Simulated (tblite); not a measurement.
**Run report: SiH4S, molecular dynamics**

SiH4S, computed with GFN2-xTB Langevin dynamics, gas phase (tblite 0.8.0).

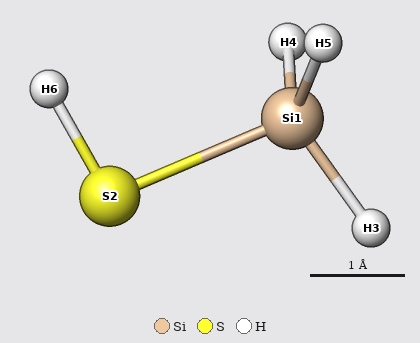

*The structure as given in the input (ball-and-stick view, seen at a tilt; atoms are numbered from 1 in the order of the input).*

Bond lengths as drawn: H–S 1.32 Å, H–Si 1.45 to 1.46 Å and S–Si 2.15 Å.

Input:
```
{"job": {"dt": 1.5, "steps": 8000, "equilibration": 400, "friction": 0.005, "h_mass": 4.0, "temperature": 600, "xc": "GFN2-xTB", "basis": "xTB", "kind": "md"}, "charge": 0, "multiplicity": 1}
Si    -0.573769     0.041192    -0.074730
S      1.409029    -0.742284    -0.328545
H     -1.392059    -0.870313    -0.852237
H     -0.883032     0.017386     1.349111
H     -0.581900     1.402900    -0.593570
H      2.034221     0.159080     0.413673
```

The first line tells a small driver script what to run in tblite; the rest is the geometry in Å.

Hardware: 1 CPU thread, shared host.

Launched with:
```bash
OMP_NUM_THREADS=1 python <driver script> task.json out
```

Output:
```
t/fs     T/K   E - E0/eV
     0.0    440.0    -0.0000
   525.0    662.0     0.2260
  1050.0    807.5     0.3324
  1575.0    662.1     0.2716
  2100.0    371.2     0.6364
  2625.0    444.9     0.3971
  3150.0    382.6     0.3082
  3675.0    395.5     0.2664
  4200.0    779.8     0.3777
  4725.0    577.1     0.2102
  5250.0    317.7     0.3811
  5775.0    645.3     0.3060
  6300.0    509.7     0.3105
  6825.0    492.5     0.2484
  7350.0    567.1     0.2509
  7875.0    582.8     0.2809
  8400.0    599.6     0.5411
  8925.0    484.5     0.5775
  9450.0    509.9     0.4309
  9975.0    744.0     0.2981
 10500.0    621.6     0.2369
 11025.0    469.9     0.2241
 11550.0    615.0     0.4075
 12075.0    728.1     0.3328
 12600.0    515.4     0.2618
```

Trajectory as extended XYZ (Å, eV, eV/Å), 25 frames, from step=0 to step=8400:
```
6
Properties=species:S:1:pos:R:3:forces:R:3 step=0 time_fs=0.0 energy=-191.53570 temperature=440.0
Si   -0.5738    0.0412   -0.0747    0.0000   0.0010  -0.0030
S     1.4090   -0.7423   -0.3285    0.0000  -0.0010   0.0020
H    -1.3921   -0.8703   -0.8522   -0.0010   0.0000   0.0000
H    -0.8830    0.0174    1.3491    0.0020   0.0000  -0.0010
H    -0.5819    1.4029   -0.5936    0.0000   0.0000   0.0010
H     2.0342    0.1591    0.4137    0.0000   0.0010   0.0000
6
Properties=species:S:1:pos:R:3:forces:R:3 step=350 time_fs=525.0 energy=-191.30974 temperature=662.0
Si    0.0460   -1.0889   -0.0029   -1.1630   0.5490  -0.8440
S     1.2115    0.2636   -1.1883    0.0410   1.2100   0.8360
H     0.3615   -1.1831    1.4073   -0.0570   0.2630   0.1020
H    -1.3618   -0.6553   -0.4642    0.9690  -0.4560   0.7230
H     0.4907   -2.2592   -0.6890   -0.0100  -0.6880  -0.1710
H     0.9443    1.4117   -0.4571    0.2200  -0.8770  -0.6470
6
Properties=species:S:1:pos:R:3:forces:R:3 step=700 time_fs=1050.0 energy=-191.20332 temperature=807.5
Si   -1.2524   -1.6345   -1.7690    0.9880  -1.4120  -0.7970
S     0.1890   -0.2658   -1.0291    0.9400   0.8900   0.2870
H    -2.4462   -1.2534   -1.1621   -1.3830   0.2050   0.8620
H    -1.4737   -1.4228   -3.2316    0.4560  -0.0250   0.6460
H    -0.6871   -3.0069   -1.4465   -0.4910   0.8330  -0.2380
H     0.2592   -0.1496    0.3319   -0.5100  -0.4910  -0.7600
6
Properties=species:S:1:pos:R:3:forces:R:3 step=1050 time_fs=1575.0 energy=-191.26407 temperature=662.1
Si   -0.2610   -2.8488   -2.3428    0.8690  -0.9190   0.5310
S     0.8294   -1.3727   -3.4344   -0.6620   0.1870  -0.9800
H    -1.6903   -2.7591   -2.3816   -0.4750   0.1550  -0.3820
H     0.2426   -4.0965   -3.0899   -0.4480   0.7970   0.8620
H     0.0045   -2.5467   -0.8861    0.1950  -0.3610  -0.8000
H     1.7281   -0.9859   -2.5986    0.5200   0.1400   0.7680
6
Properties=species:S:1:pos:R:3:forces:R:3 step=1400 time_fs=2100.0 energy=-190.89933 temperature=371.2
Si    0.1500   -1.7043   -4.6229   -0.4600   1.2670  -0.4160
S     0.5245   -1.6197   -2.3832    0.1980   0.0540  -0.9320
H     1.1808   -1.5749   -5.7250   -0.0100  -0.5780   1.1600
H    -0.8061   -2.7789   -4.6617    0.0980  -0.5410  -0.0570
H    -0.6471   -0.5697   -5.2018    0.1010  -0.1110   0.8130
H    -0.4485   -0.8801   -1.8341    0.0720  -0.0920  -0.5680
6
Properties=species:S:1:pos:R:3:forces:R:3 step=1750 time_fs=2625.0 energy=-191.13859 temperature=444.9
Si    0.2729    0.2737   -0.6887   -0.3960  -0.4170  -0.1510
S     0.6833   -1.8463   -0.4974    0.3000   0.6360   2.0390
H    -0.2100    0.3870   -2.0367    0.5590   0.1690  -0.8320
H    -1.0589    0.5027   -0.1485    0.0710   0.0400   0.7890
H     1.4137    0.9812   -0.1013   -0.3120  -0.1800  -0.2320
H     0.6227   -2.4763   -1.5930   -0.2220  -0.2470  -1.6120
6
Properties=species:S:1:pos:R:3:forces:R:3 step=2100 time_fs=3150.0 energy=-191.22745 temperature=382.6
Si    1.0689   -1.0938   -0.3183    0.6210  -0.0220   1.3450
S     2.7044   -2.4617    0.4082   -0.5600   0.0510  -0.3560
H     1.8617    0.0914   -0.7944   -0.4070  -0.6150   0.5070
H     0.3495   -1.5875   -1.4614   -0.1820  -0.3480  -0.1800
H     0.2007   -0.9879    0.9565    0.6620   0.0700  -1.1380
H     2.2398   -3.7411    0.5072   -0.1340   0.8630  -0.1790
6
Properties=species:S:1:pos:R:3:forces:R:3 step=2450 time_fs=3675.0 energy=-191.26925 temperature=395.5
Si    0.4838   -2.8005    0.6106    1.0010   0.6960   2.1470
S     2.6887   -2.6546    0.8525   -1.2560   0.9550   0.2610
H    -0.2441   -1.9459    1.6078    0.4850  -0.1930  -0.5040
H     0.2399   -2.4630   -0.7030   -0.4370   0.5070  -1.8890
H     0.2578   -4.1218    1.0138   -0.2870  -1.3370   0.1890
H     2.4793   -1.3697    1.2530    0.4940  -0.6290  -0.2030
6
Properties=species:S:1:pos:R:3:forces:R:3 step=2800 time_fs=4200.0 energy=-191.15804 temperature=779.8
Si    1.1140   -3.3848    1.6400   -0.9560   0.6260   1.0060
S     1.6485   -1.2888    2.0951    0.2340  -0.8610   0.3130
H     2.0356   -4.2112    2.4919   -0.7300   0.4500   0.0520
H    -0.4590   -3.2347    1.6717    1.5690  -0.4270   0.1510
H     1.5123   -3.8792    0.3713    0.1240   0.0510  -0.9990
H     2.2521   -1.5643    3.2748   -0.2410   0.1610  -0.5230
6
Properties=species:S:1:pos:R:3:forces:R:3 step=3150 time_fs=4725.0 energy=-191.32546 temperature=577.1
Si    1.2316   -3.3867    2.0320   -0.5700  -0.0970   0.9720
S     0.5444   -1.7536    0.9009    1.2480   0.3450  -1.3510
H     2.6592   -3.2930    2.2282    0.1850   0.1910   0.2890
H     0.2268   -3.3696    3.1101    0.5140  -0.0130  -0.0170
H     1.0052   -4.5543    1.2605   -0.1410  -0.8510  -0.5560
H     1.6455   -1.9198    0.0338   -1.2360   0.4250   0.6630
6
Properties=species:S:1:pos:R:3:forces:R:3 step=3500 time_fs=5250.0 energy=-191.15460 temperature=317.7
Si    1.6099   -1.7075    2.1458   -0.3100   0.5040   1.1150
S     0.6326   -3.0854    0.8732   -0.2370  -0.8260  -0.5060
H     2.1135   -0.5757    1.4462    0.5630   0.3790  -0.7170
H     0.3855   -1.1283    2.7325    0.1400  -0.3680   0.0230
H     2.5639   -2.0390    3.2181   -0.2330  -0.3830  -0.4260
H     1.4087   -4.0302    0.2683    0.0770   0.6940   0.5100
6
Properties=species:S:1:pos:R:3:forces:R:3 step=3850 time_fs=5775.0 energy=-191.22967 temperature=645.3
Si    3.5735   -2.9652    1.6078   -0.4470  -0.2020   0.4870
S     2.9493   -3.8416   -0.2567   -0.0480  -0.1680  -0.1390
H     2.2156   -2.2358    1.7366    1.3830  -0.3290   0.3110
H     3.7745   -4.0601    2.6666   -0.2360   0.8090  -0.7610
H     4.9296   -2.3513    1.4010   -0.8800  -0.0990   0.0550
H     4.0433   -3.8185   -0.9895    0.2280  -0.0110   0.0470
6
Properties=species:S:1:pos:R:3:forces:R:3 step=4200 time_fs=6300.0 energy=-191.22520 temperature=509.7
Si    4.8411   -3.5543   -0.6270    0.5780  -1.1220  -1.4720
S     3.4425   -5.1860   -0.3897   -1.0550   1.4750   0.1130
H     4.3448   -2.5832   -1.5611   -0.3930   0.0650  -0.4980
H     5.2091   -2.7178    0.4457    0.2980   0.1870   1.2200
H     5.9576   -4.3674   -1.2734   -0.5160   0.7200   0.5250
H     4.4070   -5.9977   -0.3462    1.0870  -1.3260   0.1120
6
Properties=species:S:1:pos:R:3:forces:R:3 step=4550 time_fs=6825.0 energy=-191.28728 temperature=492.5
Si    5.9081   -3.3473   -1.3817   -0.9080   1.6710   0.9980
S     4.2388   -4.4060   -2.0864   -0.9280  -0.8400  -0.3360
H     6.4813   -3.8559   -0.1700   -0.0230  -0.1890   0.4050
H     6.8368   -3.2880   -2.4125    1.0710  -0.3280  -1.3270
H     5.4119   -1.9291   -1.3574    0.1740  -0.5670   0.3850
H     3.3083   -4.4765   -1.1096    0.6140   0.2540  -0.1250
6
Properties=species:S:1:pos:R:3:forces:R:3 step=4900 time_fs=7350.0 energy=-191.28477 temperature=567.1
Si    4.6314   -5.3344   -0.6908    0.0360   0.8810  -1.1260
S     3.8076   -4.0965   -2.3997    0.1690  -0.2570   0.4160
H     3.5274   -6.2323   -0.6832   -0.4350  -0.5950   0.3890
H     5.8681   -5.9672   -1.1992   -0.3460   0.2690   0.1830
H     4.8359   -4.4366    0.4577   -0.0850  -0.2450  -0.3100
H     2.5627   -4.5526   -2.6904    0.6610  -0.0520   0.4480
6
Properties=species:S:1:pos:R:3:forces:R:3 step=5250 time_fs=7875.0 energy=-191.25480 temperature=582.8
Si    4.5527   -5.1006   -0.9773    2.1540   1.2600  -0.3820
S     3.6317   -3.7251   -2.4029    0.0010   0.9710   1.9680
H     4.7893   -4.3380    0.2823   -0.1910  -0.2520  -0.6230
H     3.5751   -6.0903   -0.8277   -0.7480  -1.1160   0.1320
H     5.9750   -5.4951   -1.5490   -1.4990   0.2680   0.4740
H     3.7805   -4.3817   -3.4608    0.2840  -1.1310  -1.5700
6
Properties=species:S:1:pos:R:3:forces:R:3 step=5600 time_fs=8400.0 energy=-190.99461 temperature=599.6
Si    4.6581   -4.5326   -0.5555    1.4480  -0.8230  -0.1200
S     4.6952   -3.7986   -2.5945    2.1440   0.0830   0.4890
H     5.9660   -5.2866   -0.6262   -0.7460   0.1000  -0.2880
H     5.0113   -3.9047    0.7328   -0.7270   0.5160  -0.3750
H     3.4708   -5.3286   -0.7103   -0.3270  -0.1350   0.4210
H     3.5221   -3.5522   -2.9872   -1.7920   0.2590  -0.1270
6
Properties=species:S:1:pos:R:3:forces:R:3 step=5950 time_fs=8925.0 energy=-190.95821 temperature=484.5
Si    5.2440   -3.2615   -1.1918    2.9650  -2.2030  -0.1750
S     5.9157   -3.4129   -3.2372   -0.2880   1.3230  -0.2260
H     5.5220   -2.2155   -0.3428    0.3410   1.8540   0.8050
H     4.0201   -3.7763   -1.4015   -3.4200  -0.7780  -0.2500
H     5.9325   -4.4536   -0.5304   -0.1520   0.6710  -0.3620
H     6.5846   -4.5014   -3.1592    0.5540  -0.8670   0.2070
6
Properties=species:S:1:pos:R:3:forces:R:3 step=6300 time_fs=9450.0 energy=-191.10484 temperature=509.9
Si    5.8016   -3.6477   -1.9612   -0.0980   1.2930  -1.4690
S     6.2109   -3.7508   -4.2299    0.6960  -0.3440   0.9220
H     6.1217   -2.2221   -1.7051    0.3720  -0.4550   0.0470
H     4.3713   -3.5826   -1.6386    0.0990  -0.5120  -0.3000
H     6.5688   -4.7207   -1.4213    0.2770  -0.3550   0.2680
H     7.5578   -4.1376   -4.3863   -1.3460   0.3720   0.5320
6
Properties=species:S:1:pos:R:3:forces:R:3 step=6650 time_fs=9975.0 energy=-191.23757 temperature=744.0
Si    6.1736   -3.1599   -4.9320   -1.0110  -0.6910   1.0240
S     7.9598   -4.3220   -4.6484   -0.0570   0.0720   0.6730
H     5.9761   -3.3380   -6.3489   -0.2900  -0.4460  -0.1900
H     5.0851   -3.3927   -3.8099    1.0670  -0.1620  -1.1850
H     6.3751   -1.7674   -4.8514    0.4610   1.1990   0.3080
H     8.1361   -4.2010   -3.3077   -0.1700   0.0280  -0.6310
6
Properties=species:S:1:pos:R:3:forces:R:3 step=7000 time_fs=10500.0 energy=-191.29883 temperature=621.6
Si    6.7509   -2.4553   -3.9711   -1.4780  -1.0810  -0.7570
S     8.4571   -2.8688   -5.1848   -0.2820  -0.8140  -0.0420
H     5.7056   -2.1766   -4.9891    0.2650   0.0130   0.3720
H     6.1416   -3.4366   -3.0258    0.5000   0.0650  -0.4610
H     7.2497   -1.4052   -3.2282    0.5430   1.5930   1.0200
H     7.8185   -3.9550   -5.6502    0.4530   0.2230  -0.1320
6
Properties=species:S:1:pos:R:3:forces:R:3 step=7350 time_fs=11025.0 energy=-191.31155 temperature=469.9
Si    6.4010   -1.8472   -6.6435   -0.6950  -0.6240   0.0280
S     7.5461   -3.5513   -7.2861   -0.3550  -0.8680  -0.1860
H     5.0539   -2.0933   -7.3366    0.8510   0.2840   0.7530
H     6.5175   -2.0728   -5.1478   -0.3350   0.5330  -0.8980
H     7.0541   -0.7097   -7.2978   -0.0700  -0.1710   0.3480
H     6.6179   -4.5587   -7.1385    0.6030   0.8460  -0.0440
6
Properties=species:S:1:pos:R:3:forces:R:3 step=7700 time_fs=11550.0 energy=-191.12822 temperature=615.0
Si    6.9725   -3.1718   -8.0519    1.0490  -0.0170  -0.0490
S     5.1067   -2.1877   -7.7076   -0.1990  -0.2180   0.5590
H     7.4730   -2.2353   -9.1702   -0.1660  -1.0200   0.8640
H     7.6547   -2.8952   -6.6540   -0.4410  -0.4660  -1.4590
H     6.8656   -4.7004   -8.4310    0.0780   1.5770   0.4180
H     5.2078   -2.3859   -6.3854   -0.3210   0.1440  -0.3330
6
Properties=species:S:1:pos:R:3:forces:R:3 step=8050 time_fs=12075.0 energy=-191.20290 temperature=728.1
Si    6.6999   -4.3574   -8.1255    0.3790   1.9850  -0.0270
S     5.3504   -2.7537   -7.3581    0.7930  -0.2050  -0.6150
H     7.6879   -3.3234   -8.7732   -0.9350  -1.2610   0.4200
H     7.2158   -4.8506   -6.8797    0.3090  -0.2620   0.3600
H     6.1302   -5.4825   -8.8437   -0.1730   0.2320  -0.2380
H     4.2328   -3.3434   -7.0480   -0.3730  -0.4900   0.0990
6
Properties=species:S:1:pos:R:3:forces:R:3 step=8400 time_fs=12600.0 energy=-191.27388 temperature=515.4
Si    7.2214   -5.1462   -7.6992   -0.9830   0.3980  -1.5820
S     6.0587   -3.5044   -6.7856   -0.0240  -1.0360  -0.3420
H     7.6982   -4.5379   -9.0622   -0.6500  -0.6310   1.0100
H     8.4549   -5.2788   -7.0196    0.6740  -0.1940   0.7510
H     6.3753   -6.4167   -7.7629    0.5910   1.1440   0.0730
H     7.1014   -2.7598   -6.5518    0.3920   0.3190   0.0900
```

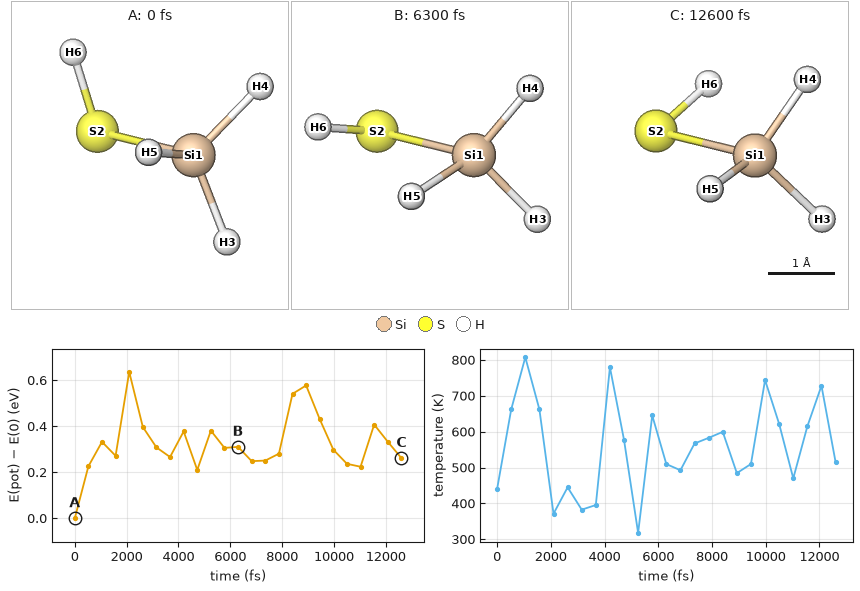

*Frames of the molecular dynamics (ball-and-stick, seen at a tilt) above the curves, on which the letters mark them.*

The trajectory kept here has 25 frames over 12600 fs. The temperature starts at 440 K, ranges from 318 to 808 K and averages 572 K over the second half. The potential energy ends 0.262 eV above its first value. After an unweighted best fit of the last frame on the first, the root-mean-square displacement is 0.62 Å, and H6 has moved furthest (1.07 Å).

Results in brief:

- outcome: finished
- mean temperature over the second half: 572 K
- trajectory: 25 frames kept, 12600 fs
- wall time: 32 s
- peak memory: 0.3 GiB

Hardware: one thread of Intel Xeon at 2.6 GHz. The machine was shared with other jobs.
